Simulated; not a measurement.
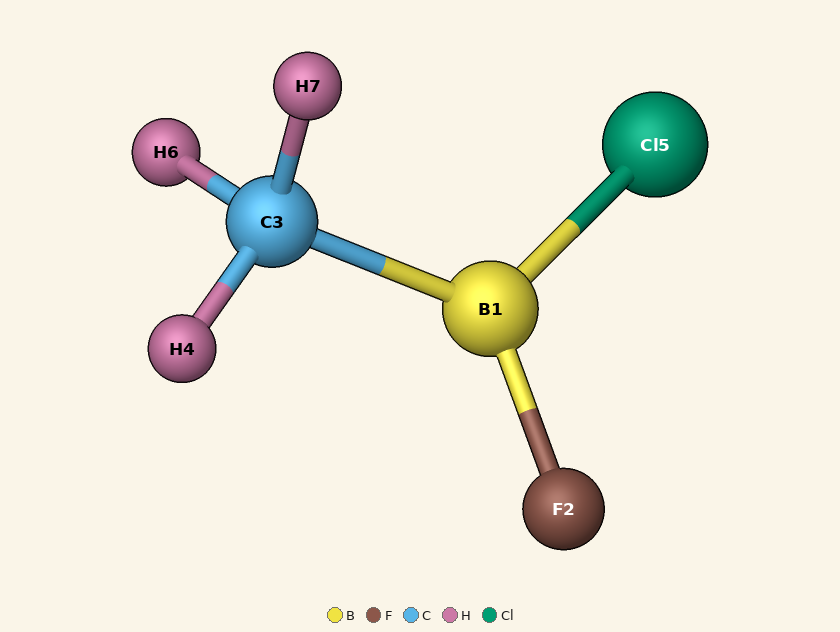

Harmonic vibrations computed with RKS PBE0-D4/def2-TZVP at a stationary point of the same level.

Is this a minimum or a saddle point?

Answer. A minimum: no imaginary frequency, and the lowest mode lies at 26 cm⁻¹.

How many vibrational modes are there, and where do they lie?

Answer. 15 modes: 26, 285, 384, 441, 627, 853, 883, 1108, 1311, 1369, 1449, 1458, 3052, 3119, 3153 cm⁻¹.

Timing: the PBE0-D4/def2-TZVP vibrational analysis behind this (7 atoms in its input) took 1.8 min on 2 threads of Intel Xeon Platinum 8259CL. The host was shared with other jobs. The program was a development build.
